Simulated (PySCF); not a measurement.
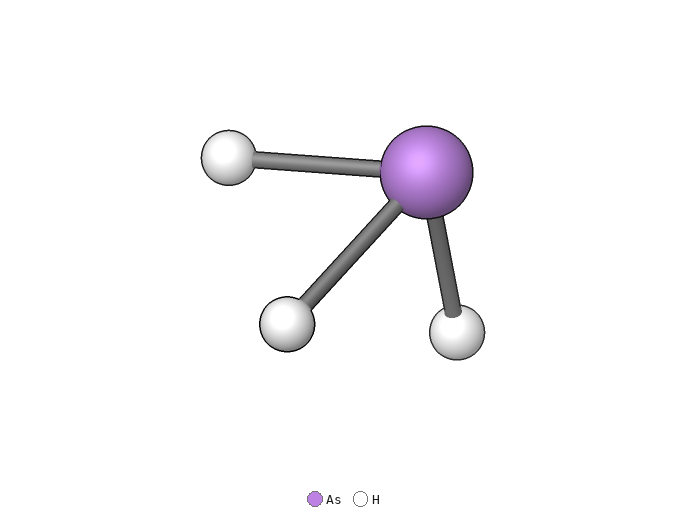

Ball-and-stick drawing of a structure. Every bond is drawn as one stick, whatever its order.

Geometry: a frame of a GFN2-xTB molecular-dynamics simulation, not a minimum.

What does the picture show?

The molecule is AsH₃. As SMILES it reads `[AsH3]`. Coordination: 1 As trigonal pyramidal.

The PBE0/pcSseg-1 NMR shielding run behind this (4 atoms in its input) took 3 s of wall time on one thread (processor not recorded).
